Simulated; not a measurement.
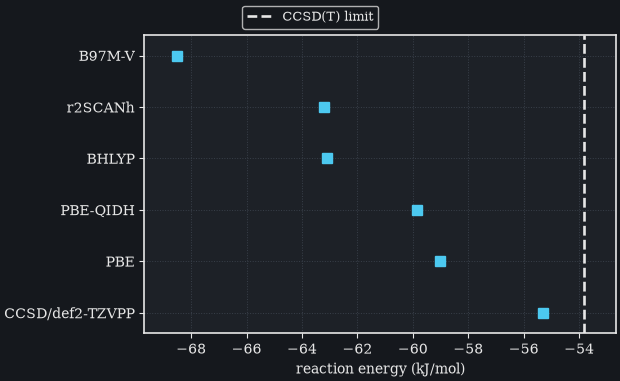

Electronic reaction energy of CH₄ClFGeO ([CH3][Ge]([OH])([F])[Cl]) + HCl (Cl) → GeHOCl₂F ([OH][Ge]([F])([Cl])[Cl]) + CH₄ (C) (SMILES in brackets) at several levels (functionals in def2-TZVPP unless a basis is named), isolated molecules at PBE0-D4 triple-zeta geometries, minima by their frequencies, no zero-point or thermal terms. The line is frozen-core CCSD(T) at the basis limit (MP2 extrapolated from triple and quadruple zeta, plus CCSD(T) less MP2 in a smaller set). PBE-QIDH holds a correlation term that converges slowly with the basis, so part of the distance to the limit is basis error. No dispersion term is added to r2SCANh, BHLYP, PBE-QIDH and PBE. The distance of CCSD/def2-TZVPP to the limit includes basis error.

Question: What do zero-point energy and temperature add?

Answer: Zero-point change 6.5 kJ/mol; at 298.15 K and 1 bar the CCSD(T) limit plus thermal terms gives an enthalpy of reaction of −47.8 and a free energy of −45.8 kJ/mol (harmonic PBE0-D4 modes, ideal gas).

Question: Give the values.

Answer:
| level | kJ/mol | less CCSD(T) limit |
| --- | --- | --- |
| B97M-V | −68.5 | −14.7 |
| r2SCANh | −63.2 | −9.4 |
| BHLYP | −63.1 | −9.3 |
| PBE-QIDH | −59.9 | −6.0 |
| PBE | −59.0 | −5.2 |
| CCSD/def2-TZVPP | −55.3 | −1.5 |
| CCSD(T) limit | −53.8 | 0.0 |

Caveats: no scalar relativity up to krypton; outer-core shells are correlated without core-valence functions, which makes the correlated values less sure.
